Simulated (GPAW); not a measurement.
Solvation calculation, with input and output: GaH3S (part 1 of 2)

System: GaH3S.
Method: PBEsol/dzp, RKS, scalar-relativistic datasets, continuum, electrostatics alone, water's cavity solvent THF (GPAW 26.7.0).

The geometry comes from this level: PBE0-D4/def2-TZVP. Figures and captions count atoms from 1; the log counts them from 0 in places.

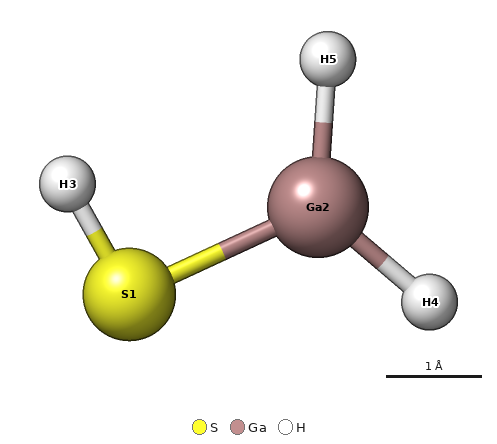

Figure 1. The input geometry (ball-and-stick view, seen on its broad side; atoms are numbered from 1 in the order of the input). Sticks mark near contacts. Bond lengths as drawn: Ga–H 1.56 Å, Ga–S 2.20 Å and H–S 1.34 Å.

### Input (run.py)
```python
import numpy as np
from ase.io.zmatrix import parse_zmatrix
from ase.units import Debye, kcal, mol
from gpaw import GPAW, setup_paths
from gpaw.atom.configurations import parameters
from gpaw.atom.generator import Generator
from gpaw.solvation import EffectivePotentialCavity, GradientSurface, LinearDielectric, Power12Potential, SolvationGPAW

# Atomic positions
atoms = parse_zmatrix("""
S
Ga 1 2.198801
H 1 1.342776 2 95.02128
H 2 1.558852 1 115.19674 3 179.99398
H 2 1.56021 4 126.69807 1 179.9922
""")
atoms.center(vacuum=4.5)

# PAW datasets for this functional
for symbol in ['Ga', 'H', 'S']:
    Generator(symbol, xcname='PBEsol', scalarrel=True, nofiles=True, txt=None).run(**parameters[symbol])
setup_paths.insert(0, '.')

# DFT calculator
calc = GPAW(mode='lcao',
            legacy_gpaw=True,
            xc='PBEsol',
            h=0.2,
            basis='dzp',
            maxiter=150,
            txt='-')
atoms.calc = calc
e_gas = atoms.get_potential_energy()
mu_gas = np.linalg.norm(atoms.get_dipole_moment()) / Debye

# Dielectric constant of THF; cavity of the water model, electrostatics alone
solvent = dict(cavity=EffectivePotentialCavity(effective_potential=Power12Potential(atomic_radii={'H': 1.09}, u0=0.18),
                                               temperature=298.15, surface_calculator=GradientSurface()),
               dielectric=LinearDielectric(epsinf=7.43),
               interactions=[])
calc = SolvationGPAW(mode='lcao',
                     basis='dzp',
                     xc='PBEsol',
                     h=0.2,
                     maxiter=150,
                     txt='-',
                     **solvent)
atoms.calc = calc
e_sol = atoms.get_potential_energy()
mu_sol = np.linalg.norm(atoms.get_dipole_moment()) / Debye
dg = (e_sol - e_gas) / (kcal / mol)
print(f'Electrostatic solvation energy = {dg:.2f} kcal/mol')
print(f'Dipole {mu_gas:.3f} D in gas, {mu_sol:.3f} D in solution')
```

Run on 1 thread of Intel Xeon @ 2.50GHz (Skylake/Cascade Lake), 64 GiB of memory available, shared host.

Command:
```bash
python3 run.py
```

### The program's output
```
___ ___ ___ _ _ _
 |   |   |_  | | | |
 | | | | | . | | | |
 |__ |  _|___|_____|  26.7.0
 |___|_|

units:  Angstrom and eV
cores:  1
OpenMP: False

Versions:
  Python: 3.12.14
  ASE:    3.29.0
  Numpy:  2.5.5
  Scipy:  1.18.1
  Libxc:  7.0.0

        _gpaw.cpython-312-x86_64-linux-gnu.so

Input parameters:
  basis: dzp
  h: 0.2
  maxiter: 150
  mode: lcao
  xc: PBEsol

System changes: positions, numbers, cell, pbc, initial_charges, initial_magmoms

Initialize ...

species:
  S:
    name:    Sulfur
    Z:       16.0
    valence: 6
    core:    10
    charge:  0.0  # [|e|]
    file:    S.PBEsol
    compensation charges:
      type: gauss
      rc: 0.24  # [Å]
      lmax: 2
    cutoffs:
      filter: 1.77  # [Å]
      core: 1.66  # [Å]
    projectors
    | kind |    occ | energy [eV] | rcut [Å] |
    |------|--------|-------------|----------|
    |   3s |  2.000 |     -17.192 |    0.974 |
    |   3p |  4.000 |      -6.978 |    0.979 |
    |    s |        |      10.020 |    0.974 |
    |    p |        |      20.234 |    0.979 |
    |    d |        |       0.000 |    0.900 |

    LCAO basis set for S:
      Name: dzp
      File: S.dzp.basis.gz
      Number of radial functions: 5
      Number of spherical harmonics: 13
        l=0, rc=5.5156 Bohr: 3s-sz confined orbital
        l=1, rc=6.9375 Bohr: 3p-sz confined orbital
        l=0, rc=3.0469 Bohr: 3s-dz split-valence wave
        l=1, rc=3.9375 Bohr: 3p-dz split-valence wave
        l=2, rc=6.9375 Bohr: d-type Gaussian polarization
      Number of RI-basis functions 0

  Ga:
    name:    Gallium
    Z:       31.0
    valence: 3
    core:    28
    charge:  0.0  # [|e|]
    file:    Ga.PBEsol
    compensation charges:
      type: gauss
      rc: 0.37  # [Å]
      lmax: 2
    cutoffs:
      filter: 2.06  # [Å]
      core: 4.17  # [Å]
    projectors
    | kind |    occ | energy [eV] | rcut [Å] |
    |------|--------|-------------|----------|
    |   4s |  2.000 |      -8.959 |    1.164 |
    |   4p |  1.000 |      -2.572 |    1.164 |
    |    s |        |      18.252 |    1.164 |
    |    p |        |      24.640 |    1.164 |
    |    d |        |       0.000 |    1.164 |

    LCAO basis set for Ga:
      Name: dzp
      File: Ga.dzp.basis.gz
      Number of radial functions: 5
      Number of spherical harmonics: 13
        l=0, rc=7.2656 Bohr: 4s-sz confined orbital
        l=1, rc=10.3438 Bohr: 4p-sz confined orbital
        l=0, rc=4.1406 Bohr: 4s-dz split-valence wave
        l=1, rc=6.0938 Bohr: 4p-dz split-valence wave
        l=2, rc=10.3438 Bohr: d-type Gaussian polarization
      Number of RI-basis functions 0

  H:
    name:    Hydrogen
    Z:       1.0
    valence: 1
    core:    0
    charge:  0.0  # [|e|]
    file:    H.PBEsol
    compensation charges:
      type: gauss
      rc: 0.15  # [Å]
      lmax: 2
    cutoffs:
      filter: 0.85  # [Å]
      core: 0.53  # [Å]
    projectors
    | kind |    occ | energy [eV] | rcut [Å] |
    |------|--------|-------------|----------|
    |   1s |  1.000 |      -6.334 |    0.476 |
    |    s |        |      20.878 |    0.476 |
    |    p |        |       0.000 |    0.476 |

    LCAO basis set for H:
      Name: dzp
      File: H.dzp.basis.gz
      Number of radial functions: 3
      Number of spherical harmonics: 5
        l=0, rc=6.4219 Bohr: 1s-sz confined orbital
        l=0, rc=3.6094 Bohr: 1s-dz split-valence wave
        l=1, rc=6.4219 Bohr: p-type Gaussian polarization
      Number of RI-basis functions 0

Reference energy: -63721.367962  # eV

Spin-paired calculation

Convergence criteria:
 Maximum [total energy] change in last 3 cyles: 0.0005 eV / valence electron
 Maximum integral of absolute [dens]ity change: 0.0001 electrons / valence electron
 Maximum integral of absolute [eigenst]ate change: 4e-08 eV^2 / valence electron
 Maximum number of scf [iter]ations: 150
 (Square brackets indicate name in SCF output, whereas a 'c' in
 the SCF output indicates the quantity has converged.)

Symmetries present (total): 1

  ( 1  0  0)
  ( 0  1  0)
  ( 0  0  1)

1 k-point (Gamma)
1 k-point in the irreducible part of the Brillouin zone
       k-points in crystal coordinates                weights
   0:     0.00000000    0.00000000    0.00000000          1/1

Wave functions: LCAO
  Diagonalizer: Serial LAPACK
  Atomic Correction: dense with blas
  Data-type: float

Occupation numbers: # Zero width

Eigensolver
   LCAO using direct dense diagonalizer

Densities:
  Coarse grid: 60*60*44 grid
  Fine grid: 120*120*88 grid
  Total Charge: 0.000000

Density mixing:
  Method: separate
  Backend: msr1
  Linear mixing parameter: 0.05
  old densities: 10
  Width of damping distribution: 1.1
  Damping of long wavelength oscillations: 1  # (no daming)

Hamiltonian:
  XC and Coulomb potentials evaluated on a 120*120*88 grid
  Using the PBEsol Exchange-Correlation functional
  Interpolation: tri-quintic (5. degree polynomial)
  Poisson solver: FastPoissonSolver using
    Stencil: 6*3+1=19 point O(h^6) finite-difference Laplacian
    FFT axes: []
    FST axes: [np.int64(2), np.int64(0), np.int64(1)]

XC parameters: PBEsol with 2 nearest neighbor stencil

Memory estimate:
  Process memory now: 249.01 MiB
  Calculator: 90.18 MiB
    Density: 60.11 MiB
      Arrays: 30.48 MiB
      Localized functions: 6.78 MiB
      Mixer: 22.84 MiB
    Hamiltonian: 20.45 MiB
      Arrays: 19.94 MiB
      XC: 0.00 MiB
      Poisson: 0.00 MiB
      vbar: 0.51 MiB
    Wavefunctions: 9.63 MiB
      C [qnM]: 0.00 MiB
      S, T [2 x qmm]: 0.03 MiB
      P [aqMi]: 0.00 MiB
      BasisFunctions: 9.60 MiB
      Eigensolver: 0.00 MiB

Total number of cores used: 1

Number of atoms: 5
Number of atomic orbitals: 41
Number of bands in calculation: 11
Number of valence electrons: 12
Bands to converge: occupied

... initialized

Initializing position-dependent things.

Density initialized from atomic densities
        .-----------------------------.
       /|                             |
      / |                             |
     /  |                             |
    /   |                             |
   /    |                             |
  /     |                             |
 *      |                             |
 |      |        H      H             |
 |      |       S    Ga               |
 |      |             H               |
 |      .-----------------------------.
 |     /                             /
 |    /                             /
 |   /                             /
 |  /                             /
 | /                             /
 |/                             /
 *-----------------------------*

Atomic positions and initial magnetic moments

Positions:
   0 S      4.617527    5.910529    4.500000    ( 0.0000,  0.0000,  0.0000)
   1 Ga     6.816328    5.910529    4.500000    ( 0.0000,  0.0000,  0.0000)
   2 H      4.500000    7.248152    4.500000    ( 0.0000,  0.0000,  0.0000)
   3 H      7.479975    4.500000    4.500148    ( 0.0000,  0.0000,  0.0000)
   4 H      7.551331    7.286766    4.500026    ( 0.0000,  0.0000,  0.0000)

Unit cell:
           periodic     x           y           z      points  spacing
  1. axis:    no    12.051331    0.000000    0.000000    60     0.2009
  2. axis:    no     0.000000   11.786766    0.000000    60     0.1964
  3. axis:    no     0.000000    0.000000    9.000148    44     0.2045

  Lengths:  12.051331  11.786766   9.000148
  Angles:   90.000000  90.000000  90.000000

Effective grid spacing dv^(1/3) = 0.2006

iter:   1 00:00:02   -17.052287        c
iter:   2 00:00:03   -16.960195        c -0.72
iter:   3 00:00:04   -16.417328        c -0.75
iter:   4 00:00:05   -16.414243        c -1.64
iter:   5 00:00:05   -16.413498c       c -1.97
iter:   6 00:00:06   -16.413439c       c -2.78
iter:   7 00:00:07   -16.413432c       c -3.20
iter:   8 00:00:08   -16.413432c       c -3.87
iter:   9 00:00:09   -16.413432c       c -4.41c

Converged after 9 iterations.

Dipole moment: (0.107442, 0.159107, -0.000023) |e|*Ang

Energy contributions relative to reference atoms: (reference = -63721.367962)

Kinetic:        +33.552549
Potential:      -33.062155
External:        +0.000000
XC:             -16.947556
Entropy (-ST):   +0.000000
Local:           +0.043730
SIC:             +0.000000
--------------------------
Free energy:    -16.413432
Extrapolated:   -16.413432

 Band  Eigenvalues  Occupancy
    0    -17.80658    2.00000
    1    -11.40577    2.00000
    2     -9.64902    2.00000
    3     -7.54703    2.00000
    4     -7.15773    2.00000
    5     -6.32965    2.00000
    6     -2.10839    0.00000
    7     -0.21898    0.00000
    8      0.34902    0.00000
    9      1.62114    0.00000
   10      3.10186    0.00000

Fermi level: -4.21902

Gap: 4.221 eV
Transition (v -> c):
  (s=0, k=0, n=5, [0.00, 0.00, 0.00]) -> (s=0, k=0, n=6, [0.00, 0.00, 0.00])
No difference between direct/indirect transitions

  ___ ___ ___ _ _ _
 |   |   |_  | | | |
 | | | | | . | | | |
 |__ |  _|___|_____|  26.7.0
 |___|_|

units:  Angstrom and eV
cores:  1
OpenMP: False

Versions:
  Python: 3.12.14
  ASE:    3.29.0
  Numpy:  2.5.5
  Scipy:  1.18.1
  Libxc:  7.0.0

        _gpaw.cpython-312-x86_64-linux-gnu.so

Input parameters:
  basis: dzp
  h: 0.2
  maxiter: 150
  mode: lcao
  xc: PBEsol

Implicit solvation parameters:
Cavity:  EffectivePotentialCavity
  Surface Calculator: GradientSurface with 3 nn
  Volume Calculator: None
  EffectivePotentialCavity
    Potential: Power12Potential
      u0: 0.18eV
      pbc_cutoff: 1e-06
      tiny: 1e-10
    temperature: 298.15K
Dielectric:
  Type: LinearDielectric
  Solvent dielectric constant: 7.43

Timing:                              incl.     excl.
```

Time and hardware: the GPAW run behind this (5 atoms in its input) took 45 s (wall time) on one thread of Intel Xeon Platinum 8259CL (Skylake/Cascade Lake). The machine was shared with other jobs, which can slow a run.
